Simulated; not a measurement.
# CaB3C3: from a guess to a relaxed structure

The task: take a trial cell of CaB3C3 to zero force and stress.

Method: DFT PBE, scalar-relativistic, plane waves, PAW.

### Step 1. Starting point

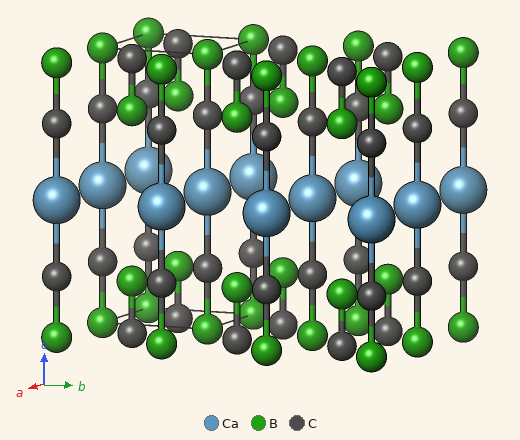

The starting structure, seen slightly off an axis (calcium blue, boron green, carbon dark grey). 2×3×1 cells are drawn. Atoms on the faces are drawn again on the opposite ones.

Coordinates:

```cif
data_structure
_symmetry_space_group_name_H-M 'P4/mmm'
_symmetry_Int_Tables_number 123
_cell_length_a 3.2364
_cell_length_b 3.2364
_cell_length_c 7.8385
_cell_angle_alpha 90.000
_cell_angle_beta 90.000
_cell_angle_gamma 90.000
_cell_volume 82.10
loop_
_atom_site_label
_atom_site_type_symbol
_atom_site_symmetry_multiplicity
_atom_site_Wyckoff_symbol
_atom_site_fract_x
_atom_site_fract_y
_atom_site_fract_z
_atom_site_occupancy
Ca1 Ca 1 b 0.00000 0.00000 0.50000 1
B1 B 1 a 0.00000 0.00000 0.00000 1
B2 B 2 h 0.50000 0.50000 0.81018 1
C1 C 2 g 0.00000 0.00000 0.77849 1
C2 C 1 c 0.50000 0.50000 0.00000 1
```

A structure generator made this guess: random cell by space group and Wyckoff sites (P4/mmm, No. 123). Lengths come from tabulated atomic sizes and are only a guess.

### Step 2. Probe: one point on a coarse mesh

input.yaml

```yaml
crystal:
  lattice:
    - [3.23640992, 0.0, 0.0]
    - [0.0, 3.23640992, 0.0]
    - [0.0, 0.0, 7.83846117]
  atoms:
    - { symbol: Ca, position: [0.0, 0.0, 0.5] }
    - { symbol: B, position: [0.0, 0.0, 0.0] }
    - { symbol: B, position: [0.5, 0.5, 0.81018456] }
    - { symbol: B, position: [0.5, 0.5, 0.18981544] }
    - { symbol: C, position: [0.0, 0.0, 0.77849462] }
    - { symbol: C, position: [0.0, 0.0, 0.22150538] }
    - { symbol: C, position: [0.5, 0.5, 0.0] }
basis:
  ecutwfc: 420
kpoints:
  mp_grid: { grid: [6, 6, 2] }
hamiltonian:
  xc: pbe
scf:
  occupations: { method: gaussian, width: 0.1 }
  lower_state_search: "off"
output:
  forces: true
  stress: true
  eigenvalues: true
```

Command:

```console
$ dft run input.yaml --threads 1 --pin off --max-ram 2048MiB --backend cpu --events-out ev --progress --plain --runs-dir out
```

Output (excerpt; [...] marks lines left out):

```text
[...]
SCF converged after 9 iterations
Free energy (F): -3026.411877 eV
[...]
E sigma→0 (E₀):  -3026.409859 eV
Entropy (-TS):   -0.004036 eV (-0.577 meV/atom)
Fermi energy:    7.334455 eV
[...]
--- Forces (eV/Å), atoms counted from 1 ---
  atom   1  Ca    -0.00000000     0.00000000     0.00000000
  atom   2  B     -0.00000000     0.00000000     0.00000000
  atom   3  B      0.00000000     0.00000000    -0.52196006
  atom   4  B      0.00000000     0.00000000     0.52196006
  atom   5  C      0.00000000     0.00000000     5.02848024
  atom   6  C      0.00000000     0.00000000    -5.02848024
  atom   7  C      0.00000000    -0.00000000     0.00000000
[...]
--- Stress (GPa, compression-positive) ---
      -13.451590       0.000000       0.000000
        0.000000     -13.451590       0.000000
        0.000000       0.000000     -20.469585
  P = ⅓ Tr σ = -15.7909 GPa (-157.909 kbar)
--- Band table (eV; the first three rows and the last of 20) ---
  k-point 0: bands = ["-33.4715", "-14.4912", "-14.4542", "-14.4542", "-7.6412", "-4.7127", "-2.1934", "1.4336", "2.1408", "3.5367", "3.5367", "3.9815", "5.6830", "6.0131", "6.0131", "8.6229", "8.7218", "8.8665", "8.8665", "8.8998", "11.5224", "12.5131"]
[...]
```

Wall time 4.1 s (1 thread of Intel Xeon Platinum 8259CL at 2.50GHz (Skylake/Cascade Lake), shared host); peak memory 0.47 GiB.

From the probe: pressure -15.8 GPa, largest force 5.03 eV/Å, gap on this mesh none (metal). A guess like this is first relaxed loosely on the coarse mesh.

### Step 3. Rough relaxation on the coarse mesh

Edit input.yaml of step 2 so:

```diff
@@ -26 +26,6 @@
   eigenvalues: true
+relax:
+  adjacent_minimum: "off"
+  f_tol: 0.04
+  max_steps: 70
+  cell: { stress_tol: 0.4 }
```

Command:

```console
$ dft run input.yaml --threads 1 --pin off --max-ram 2048MiB --backend cpu --events-out ev --progress --plain --runs-dir out
```

Output:

```text
Warning: RAYON_NUM_THREADS=1 ignored (pool sized by the plan → 1); use --threads N
Engine: dft, x86_64-unknown-linux-gnu
Pseudopotentials: kind: paw
Pseudopotential: Ca, paw, valence charge 10, recommended cutoff 420 eV (normal), Ca.paw
Pseudopotential: B, paw, valence charge 3, recommended cutoff 420 eV (normal), B.paw
Pseudopotential: C, paw, valence charge 4, recommended cutoff 420 eV (normal), C.paw
Functional definition: PBE
  parameter kappa = 0.804
  parameter beta = 0.06672455060314922
  exchange = pbe_x(kappa = kappa, mu = beta*pi^2/3)
  correlation = pbe_c(beta = beta)
Crystal: 7 atoms, lattice volume = 82.103 Å³
Basis set: ecut = 420 eV, 1603 PW (Γ), exchange–correlation on 48×48×108 points (8 copies of the dense FFT grid, shifted against one another)
Bands: 23, of which v1, the nominal top of the filled ones, is band 16 counted from 1 (15 counted from 0)
Symmetry: 16 space group operations
Space group: P4/mmm (ITA 123), of the structure as read, at distance tolerance 4.3e-5 Å
k-points: 20 of 72
Non-local potential: Ca, projectors of the file, l = 0: 3, l = 1: 2, l = 2: 2
Non-local potential: B, projectors of the file, l = 0: 2, l = 1: 2, l = 2: 1
Non-local potential: C, projectors of the file, l = 0: 2, l = 1: 2, l = 2: 1
PAW form: soft (Blöchl's): semilocal exchange-correlation on the pseudo side does not see the compensation charge
PAW one-centre angular grid: Ca, 110 points (default); XC on 64 Gauss nodes
PAW one-centre angular grid: B, 110 points (default); XC on 64 Gauss nodes
PAW one-centre angular grid: C, 110 points (default); XC on 64 Gauss nodes
Initial density: superposition of atomic densities (neutral atoms: chi_scale 0, normalization atom), corrected by the library's trained network
Initial wavefunctions: pseudopotential atomic-orbital guess
Functional: x = pbe(κ = 0.804, μ = 0.2195149727645171), c = pbe(β = 0.06672455060314922)
SCF iter   1: F=—  HF=-3026.418065 eV  |F-HF|=—  |Δ(HF+E_count)|=         —  Δρ=6.67e-3  dr2=5.56e-2  ethr=1.77e-3  ⟨swp⟩=7.2  Hψ=2488  notcnv=0
preconditioner: auto → Kerker (q_TF=auto, 2.319 Å⁻¹)  [metal: Δε(μ)=0.160 eV  Ē_g=11.853 eV  σ=0.100 eV  W_gap=0.49  n_scr=16 (ndim 8)  ℏωp=22.1 eV  f_vac=0.000  D(μ)=0.74/eV (n_scr^D=2)]
SCF iter   2: F=—  HF=-3026.413985 eV  |F-HF|=—  |Δ(HF+E_count)|=   4.08e-3  Δρ=3.64e-3  dr2=1.60e-2  ethr=1.79e-4  ⟨swp⟩=1.0  Hψ=620  notcnv=0
preconditioner: auto → none  [insulator: Δε(μ)=0.171 eV  Ē_g=11.847 eV  σ=0.100 eV  W_gap=0.50  n_scr=16 (ndim 8)  ℏωp=22.1 eV  f_vac=0.000  D(μ)=0.75/eV (n_scr^D=2)  ε∞_Penn≈4.5]
SCF iter   3: F=—  HF=-3026.412370 eV  |F-HF|=—  |Δ(HF+E_count)|=   1.62e-3  Δρ=9.71e-4  dr2=2.66e-3  ethr=5.17e-5  ⟨swp⟩=2.8  Hψ=665  notcnv=0
SCF iter   4: F=—  HF=-3026.411805 eV  |F-HF|=—  |Δ(HF+E_count)|=   5.64e-4  Δρ=2.44e-4  dr2=1.17e-4  ethr=8.59e-6  ⟨swp⟩=2.0  Hψ=540  notcnv=0
SCF iter   5: F=—  HF=-3026.411799 eV  |F-HF|=—  |Δ(HF+E_count)|=   6.23e-6  Δρ=1.32e-4  dr2=5.67e-5  ethr=3.77e-7  ⟨swp⟩=2.0  Hψ=570  notcnv=0
SCF iter   6: F=—  HF=-3026.411877 eV  |F-HF|=—  |Δ(HF+E_count)|=   7.84e-5  Δρ=4.07e-5  dr2=2.40e-6  ethr=1.83e-7  ⟨swp⟩=2.0  Hψ=535  notcnv=0  defer=2
SCF iter   7: F=—  HF=-3026.411877 eV  |F-HF|=—  |Δ(HF+E_count)|=  5.05e-11  Δρ=1.96e-5  dr2=1.12e-6  ethr=7.75e-9  ⟨swp⟩=2.0  Hψ=538  notcnv=0  defer=2
SCF iter   8: F=—  HF=-3026.411877 eV  |F-HF|=—  |Δ(HF+E_count)|=   1.47e-7  Δρ=6.44e-6  dr2=1.33e-7  ethr=3.60e-9  ⟨swp⟩=1.8  Hψ=474  notcnv=0  defer=2
SCF iter   9: F=-3026.411877 eV  HF=-3026.411877 eV  |F-HF|=6.96e-11  |Δ(HF+E_count)|=   2.24e-8  Δρ=6.61e-7  dr2=2.84e-10  ethr=3.23e-10  ⟨swp⟩=8.9  Hψ=1988  notcnv=0
SCF 1 converged in 9 iterations: F = -3026.411877 eV  dr2 = 2.84e-10
relax step   1: F+E_penalty+E_count = -3026.41187714 eV  Δ(F+E_penalty+E_count) = +0.000e0 eV  max|allowed force component| = 5.028e0 eV/Å  Δτ_max = 0.0000 Å  P = -15.791 GPa  Ω = 82.103 Å³  (9 SCF iters, dr2 threshold 1.00e-7 eV, accepted)
Crystal: 7 atoms, lattice volume = 72.619 Å³
Basis set: ecut = 420 eV, 1449 PW (Γ), exchange–correlation on 48×48×108 points (8 copies of the dense FFT grid, shifted against one another)
Initial density: handed on by an earlier stage of this run
Initial wavefunctions: those handed on with the density
SCF iter   1: F=—  HF=-3028.253889 eV  |F-HF|=—  |Δ(HF+E_count)|=         —  Δρ=2.45e-2  dr2=1.15e0  ethr=3.10e-3  ⟨swp⟩=7.3  Hψ=2228  notcnv=0  defer=1
preconditioner: auto → Kerker (q_TF=auto, 2.367 Å⁻¹)  [metal: Δε(μ)=0.079 eV  Ē_g=12.264 eV  σ=0.100 eV  W_gap=0.40  n_scr=16 (ndim 8)  ℏωp=23.5 eV  f_vac=0.000  D(μ)=3.18/eV (n_scr^D=26)]
SCF iter   2: F=—  HF=-3028.140990 eV  |F-HF|=—  |Δ(HF+E_count)|=   1.13e-1  Δρ=1.40e-2  dr2=4.26e-1  ethr=3.10e-3  ⟨swp⟩=1.0  Hψ=620  notcnv=0  defer=3
SCF iter   3: F=—  HF=-3028.067903 eV  |F-HF|=—  |Δ(HF+E_count)|=   7.31e-2  Δρ=2.24e-3  dr2=2.35e-2  ethr=1.37e-3  ⟨swp⟩=2.6  Hψ=639  notcnv=0  defer=26
SCF iter   4: F=—  HF=-3028.065253 eV  |F-HF|=—  |Δ(HF+E_count)|=   2.65e-3  Δρ=9.32e-4  dr2=1.09e-3  ethr=7.58e-5  ⟨swp⟩=1.2  Hψ=561  notcnv=0  defer=39
SCF iter   5: F=—  HF=-3028.065215 eV  |F-HF|=—  |Δ(HF+E_count)|=   3.86e-5  Δρ=2.35e-4  dr2=4.66e-5  ethr=3.50e-6  ⟨swp⟩=2.1  Hψ=593  notcnv=0  defer=39
SCF iter   6: F=—  HF=-3028.065227 eV  |F-HF|=—  |Δ(HF+E_count)|=   1.26e-5  Δρ=5.59e-5  dr2=3.04e-6  ethr=1.50e-7  ⟨swp⟩=2.2  Hψ=651  notcnv=0  defer=42
SCF iter   7: F=-3028.065229 eV  HF=-3028.065229 eV  |F-HF|=3.30e-8  |Δ(HF+E_count)|=   1.55e-6  Δρ=1.47e-5  dr2=1.87e-7  ethr=2.26e-9  ⟨swp⟩=9.4  Hψ=2317  notcnv=0
SCF 2 converged in 7 iterations: F = -3028.065229 eV  dr2 = 1.87e-7
relax step   2: F+E_penalty+E_count = -3028.06522908 eV  Δ(F+E_penalty+E_count) = -1.653e0 eV  max|allowed force component| = 1.680e0 eV/Å  Δτ_max = 0.1298 Å  P = -7.691 GPa  Ω = 72.619 Å³  energy of the carried Pulay correction = +1.640e-2 eV  (7 SCF iters, dr2 threshold 7.00e-7 eV, accepted)
Crystal: 7 atoms, lattice volume = 63.164 Å³
Basis set: ecut = 420 eV, 1229 PW (Γ), exchange–correlation on 48×48×108 points (8 copies of the dense FFT grid, shifted against one another)
SCF iter   1: F=—  HF=-3028.645200 eV  |F-HF|=—  |Δ(HF+E_count)|=         —  Δρ=3.10e-2  dr2=2.73e0  ethr=3.10e-3  ⟨swp⟩=7.3  Hψ=2329  notcnv=0  defer=2
preconditioner: auto → none  [insulator: Δε(μ)=0.110 eV  Ē_g=12.853 eV  σ=0.100 eV  W_gap=0.56  n_scr=16 (ndim 8)  ℏωp=25.2 eV  f_vac=0.000  D(μ)=2.15/eV (n_scr^D=16)  ε∞_Penn≈4.8]
SCF iter   2: F=—  HF=-3028.466269 eV  |F-HF|=—  |Δ(HF+E_count)|=   1.79e-1  Δρ=1.82e-2  dr2=1.31e0  ethr=3.10e-3  ⟨swp⟩=2.5  Hψ=834  notcnv=0  defer=51
SCF iter   3: F=—  HF=-3028.283362 eV  |F-HF|=—  |Δ(HF+E_count)|=   1.83e-1  Δρ=7.86e-3  dr2=5.76e-2  ethr=3.10e-3  ⟨swp⟩=2.0  Hψ=725  notcnv=0  defer=45
SCF iter   4: F=—  HF=-3028.272160 eV  |F-HF|=—  |Δ(HF+E_count)|=   1.12e-2  Δρ=1.58e-3  dr2=1.86e-3  ethr=1.86e-4  ⟨swp⟩=2.1  Hψ=692  notcnv=0  defer=47
SCF iter   5: F=—  HF=-3028.271860 eV  |F-HF|=—  |Δ(HF+E_count)|=   3.00e-4  Δρ=6.07e-4  dr2=1.36e-4  ethr=6.01e-6  ⟨swp⟩=2.1  Hψ=614  notcnv=0  defer=47
SCF iter   6: F=—  HF=-3028.271833 eV  |F-HF|=—  |Δ(HF+E_count)|=   2.66e-5  Δρ=1.71e-4  dr2=1.22e-5  ethr=4.38e-7  ⟨swp⟩=1.1  Hψ=458  notcnv=0  defer=47
SCF iter   7: F=-3028.271837 eV  HF=-3028.271837 eV  |F-HF|=9.19e-8  |Δ(HF+E_count)|=   3.59e-6  Δρ=2.30e-5  dr2=3.27e-7  ethr=2.26e-9  ⟨swp⟩=8.9  Hψ=2546  notcnv=0
SCF 3 converged in 7 iterations: F = -3028.271837 eV  dr2 = 3.27e-7
relax step   3: F+E_penalty+E_count = -3028.27183674 eV  Δ(F+E_penalty+E_count) = -2.066e-1 eV  max|allowed force component| = 1.515e0 eV/Å  Δτ_max = 0.0910 Å  P = +7.335 GPa  Ω = 63.164 Å³  energy of the carried Pulay correction = +3.490e-2 eV  (7 SCF iters, dr2 threshold 7.00e-7 eV, accepted)
[... 12 lines left out ...]
relax step   4: F+E_penalty+E_count = -3028.36414312 eV  Δ(F+E_penalty+E_count) = -9.231e-2 eV  max|allowed force component| = 1.103e-1 eV/Å  Δτ_max = 0.0258 Å  P = -1.373 GPa  Ω = 65.943 Å³  energy of the carried Pulay correction = +2.922e-2 eV  (7 SCF iters, dr2 threshold 7.00e-7 eV, accepted)
[... 12 lines left out ...]
relax step   5: F+E_penalty+E_count = -3028.36970378 eV  Δ(F+E_penalty+E_count) = -5.561e-3 eV  max|allowed force component| = 1.147e-2 eV/Å  Δτ_max = 0.0024 Å  P = -0.115 GPa  Ω = 65.150 Å³  energy of the carried Pulay correction = +3.081e-2 eV  (6 SCF iters, dr2 threshold 7.00e-7 eV, accepted)
[... 13 lines left out ...]
relax step   6: F+E_penalty+E_count = -3028.35892651 eV  Δ(F+E_penalty+E_count) = +1.078e-2 eV  max|allowed force component| = 1.231e-2 eV/Å  Δτ_max = 0.0000 Å  P = -0.430 GPa  Ω = 65.150 Å³  stress off target by 5.76e-1 GPa  SCF on the basis re-selected at this cell (its energy is not comparable with the rows above)  (6 SCF iters)
[... 14 lines left out ...]
relax step   7: F+E_penalty+E_count = -3028.35965840 eV  Δ(F+E_penalty+E_count) = -7.319e-4 eV  max|allowed force component| = 6.152e-3 eV/Å  Δτ_max = 0.0011 Å  P = +0.018 GPa  Ω = 64.903 Å³  energy of the carried Pulay correction = +4.449e-4 eV  (6 SCF iters, dr2 threshold 7.00e-7 eV, accepted)
iter 1 solved again at ethr=8.68e-6 eV; its pass at ethr=3.10e-3 eV (dr2=2.69e-3 eV) is discarded
SCF iter   1: F=—  HF=-3028.359293 eV  |F-HF|=—  |Δ(HF+E_count)|=         —  Δρ=2.13e-5  dr2=1.09e-7  ethr=8.68e-6  ⟨swp⟩=2.1  Hψ=3398  notcnv=0
eigensolver tolerance schedule: the retry pair's looser diagonalisation over-reported the residual by 24746.13 of it (diagonalisation noise at an unbounded share of the residual, at the tolerance the schedule requests for it); recorded, not acted on — ethr = c·dr2/N_el stays at c = 1.0e-1
preconditioner: auto → Kerker (q_TF=auto, 2.412 Å⁻¹)  [metal: Δε(μ)=0.088 eV  Ē_g=12.853 eV  σ=0.100 eV  W_gap=0.43  n_scr=16 (ndim 8)  ℏωp=24.8 eV  f_vac=0.000  D(μ)=1.69/eV (n_scr^D=8)]
SCF iter   2: F=—  HF=-3028.359306 eV  |F-HF|=—  |Δ(HF+E_count)|=   1.31e-5  Δρ=1.07e-5  dr2=2.16e-8  ethr=3.51e-10  ⟨swp⟩=3.5  Hψ=1080  notcnv=0
SCF iter   3: F=—  HF=-3028.359306 eV  |F-HF|=—  |Δ(HF+E_count)|=   6.22e-9  Δρ=7.30e-6  dr2=1.01e-8  ethr=6.97e-11  ⟨swp⟩=1.0  Hψ=460  notcnv=0
iter 4 did not close the SCF: its close was put off for the readings that it lacked (scf_convergence_deferred on its scf_iter line)
SCF iter   4: F=-3028.359306 eV  HF=-3028.359306 eV  |F-HF|=2.09e-11  |Δ(HF+E_count)|=   6.73e-9  Δρ=4.94e-7  dr2=7.97e-11  ethr=3.26e-11  ⟨swp⟩=2.5  Hψ=754  notcnv=0
iter 5 did not close the SCF: its close was put off for the readings that it lacked (scf_convergence_deferred on its scf_iter line)
SCF iter   5: F=-3028.359306 eV  HF=-3028.359306 eV  |F-HF|=1.36e-12  |Δ(HF+E_count)|=  2.41e-11  Δρ=1.50e-7  dr2=1.01e-11  ethr=1.00e-12  ⟨swp⟩=1.2  Hψ=466  notcnv=0
SCF iter   6: F=-3028.359306 eV  HF=-3028.359306 eV  |F-HF|=9.09e-13  |Δ(HF+E_count)|=  3.18e-12  Δρ=3.66e-8  dr2=6.92e-13  ethr=1.00e-12  ⟨swp⟩=2.8  Hψ=1423  notcnv=0
the search or the solves at the SCF's close seem to have found levels that the self-consistency loop had missed (the run counts 1). By its estimate they hold under 1e-12 electrons; where the run keeps them, the occupations were computed again with them
SCF 8 converged in 6 iterations: F = -3028.359306 eV  dr2 = 6.92e-13
relax step   8: F+E_penalty+E_count = -3028.35930570 eV  Δ(F+E_penalty+E_count) = +3.527e-4 eV  max|allowed force component| = 6.330e-3 eV/Å  Δτ_max = 0.0000 Å  P = +0.015 GPa  Ω = 64.903 Å³  stress off target by 2.47e-2 GPa  SCF on the basis re-selected at this cell (its energy is not comparable with the rows above)  (6 SCF iters)
basis re-selected at this cell: Δ(F+E_penalty+E_count) = +3.527e-4 eV, ΔP = -0.003 GPa vs the last step (what re-selecting the basis moved, of the pressure what is left beyond the Pulay correction that the steps carried, after the strain that the cell walked since its last selection, with what the two solves' SCF thresholds leave and, on support functions, any second-order correction that the steps lacked; it is no measure of the basis error at this ecutwfc). This SCF's stress stands 2.47e-2 GPa from its target on what of the cell is left free (relax.cell.stress_tol is 4.00e-1 GPa) and its largest allowed force component is 6.33e-3 eV/Å (relax.f_tol is 4.00e-2 eV/Å): within both
SCF converged after 6 iterations
Free energy (F): -3028.359306 eV
Harris-Foulkes:  -3028.359306 eV  (|F-HF|=9.09e-13)
Internal energy: -3028.350866 eV  (E = F + TS)
E sigma→0 (E₀):  -3028.355086 eV
Entropy (-TS):   -0.008440 eV (-1.206 meV/atom)
Fermi energy:    10.002046 eV
--- Per-component energies (eV) ---
  E_band       = -44.736112
  E_kinetic    = 678.240482
  E_local      = -912.699429  (includes V_loc(G=0)·N_el)
  E_nonlocal   = 182.864140
  E_hartree    = 278.770500
  E_xc         = -375.184652
  E_vxc        = -461.062540  (∫ρ·V_xc dr)
  E_paw        = -1389.443401  (= ΣΔE_a)
  E_vpaw       = -89.619762  (= ΣTr[D̂ρ^β])
  E_aug_tail   = 0.000003  (compensation charges beyond the density's cutoff)
  E_ewald      = -1490.898509
  E_smearing   = -0.008440  (= −TS)
  E_closure    = 0.000000  (closes the sum)
  Σ components = -3028.359306   (vs F -3028.359306, Δ=0.00e0)
--- Forces (eV/Å), atoms counted from 1 ---
  atom   1  Ca    -0.00000000     0.00000000     0.00000000
  atom   2  B      0.00000000     0.00000000     0.00000000
  atom   3  B      0.00000000     0.00000000    -0.00043122
  atom   4  B     -0.00000000     0.00000000     0.00043122
  atom   5  C     -0.00000000     0.00000000     0.00632967
  atom   6  C     -0.00000000     0.00000000    -0.00632967
  atom   7  C      0.00000000     0.00000000     0.00000000
  max |Σ_I F_I| component: 8.67e-19 eV/Å
--- Stress (GPa, compression-positive) ---
        0.024737       0.000000       0.000000
        0.000000       0.024737      -0.000000
        0.000000      -0.000000      -0.004278
  P = ⅓ Tr σ = 0.0151 GPa (0.151 kbar)
--- Band table (eV; the first three rows and the last of 20) ---
  k-point 0: bands = ["-30.6466", "-11.6563", "-11.3233", "-11.3233", "-7.0173", "-3.9322", "0.2907", "4.3982", "5.0352", "5.5659", "5.5659", "6.2055", "8.3802", "8.3802", "8.4563", "11.3483", "12.0936", "12.0936", "13.0185", "13.1711", "15.4300", "16.0326", "16.0326"]
  k-point 1: bands = ["-30.6466", "-11.6601", "-11.3233", "-11.3233", "-6.9456", "-4.1606", "0.9342", "3.4101", "5.3993", "5.5405", "5.5405", "6.0721", "8.5129", "8.5129", "8.6653", "11.3521", "11.7950", "11.7950", "12.7594", "14.6406", "14.8212", "16.2453", "16.2453"]
  k-point 2: bands = ["-30.6098", "-11.6106", "-11.6024", "-11.2987", "-6.6330", "-3.5878", "0.2918", "2.8973", "4.3400", "4.9642", "5.9840", "7.2513", "8.4897", "8.5667", "8.7734", "10.8090", "12.0461", "12.2245", "12.9411", "13.5702", "15.6253", "15.6849", "16.0218"]
  k-point 19: bands = ["-30.3562", "-12.1926", "-12.1926", "-11.3205", "-1.6851", "-0.8628", "-0.0478", "1.3908", "1.3908", "2.8738", "4.4675", "4.4675", "7.0734", "7.1800", "7.4903", "8.1605", "8.1605", "8.6845", "12.7370", "14.1351", "14.1351", "17.3891", "17.3891"]
--- Relaxed structure (6 steps of the walk, 6 accepted, 2 SCFs on fresh bases) ---
  F+E_penalty+E_count = -3028.35930570 eV   max|allowed force component| = 6.330e-3 eV/Å   (the final SCF, on the basis selected at the relaxed cell)
  cell:  # Å, volume = 64.9032 Å³
    - [2.930809766398093, 4.875999362188337e-33, 0.0]
    - [4.589175870294906e-33, 2.930809766398093, 0.0]
    - [0.0, 0.0, 7.555985482915021]
  atoms:
    - { symbol: Ca, position: [6.070079224567645e-34, 1.178396422603917e-34, 0.5000000000000001] }
    - { symbol: B, position: [3.201597043838792e-34, 6.158577777608193e-35, 4.426183758149068e-19] }
    - { symbol: B, position: [0.5, 0.5, 0.7967880748185907] }
    - { symbol: B, position: [0.5, 0.5, 0.20321192518140951] }
    - { symbol: C, position: [9.634761091786204e-34, 8.785307813445799e-35, 0.798669710966296] }
    - { symbol: C, position: [6.213038425633143e-34, -3.0466000470970457e-35, 0.20133028903370412] }
    - { symbol: C, position: [0.5, 0.5, 4.426183758149068e-19] }
```

It took 32 s on 1 thread of Intel Xeon Platinum 8259CL at 2.50GHz (Skylake/Cascade Lake), shared host; peak memory 0.5 GiB.

The steps of the relaxation:

```
step  energy from step 1 (eV/cell)  largest force component (eV/Å)  pressure (GPa)  volume (Å³)
   1                        0.0000                          5.0285          -15.79        82.10
   2                       -1.6534                          1.6802           -7.69        72.62
   3                       -1.8600                          1.5147            7.33        63.16
   4                       -1.9523                          0.1103           -1.37        65.94
   5                       -1.9578                          0.0115           -0.12        65.15
   6                       -1.9471                          0.0123           -0.43        65.15
   7                       -1.9478                          0.0062            0.02        64.90
   8                       -1.9474                          0.0063            0.02        64.90
```

Step 1 is the start. Steps 6, 8 each repeat the geometry before them on a plane-wave basis chosen anew, so the energy can jump there without any move.

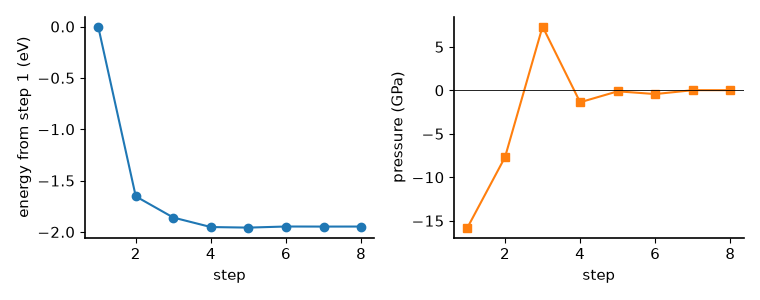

Energy and pressure along the relaxation.

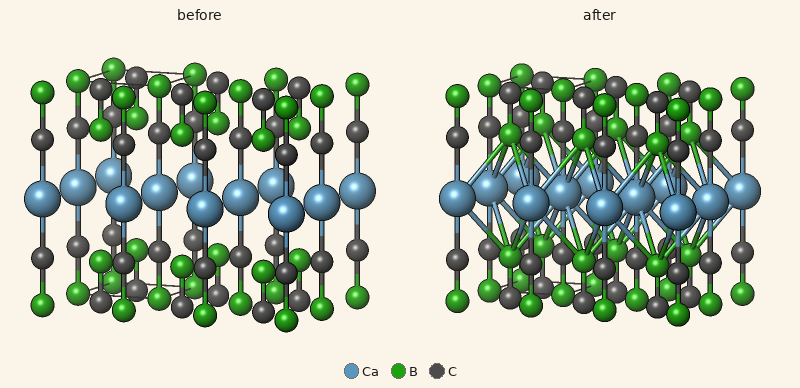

The structure before (left) and after (right) the relaxation, drawn at the same scale.

|  | before | after | change |
| --- | --- | --- | --- |
| a (Å) | 3.236 | 2.931 | -9.4 % |
| b (Å) | 3.236 | 2.931 | -9.4 % |
| c (Å) | 7.838 | 7.556 | -3.6 % |
| volume (Å³/atom) | 11.73 | 9.27 | -20.9 % |
| shortest distance (Å) | 1.488 | 1.521 | +2.2 % |
| space group (0.01 Å) | P4/mmm | P4/mmm | same |

The run keeps the 16 symmetry operations of the start, so it could not have lowered the symmetry.

[end of part 1 of 2]
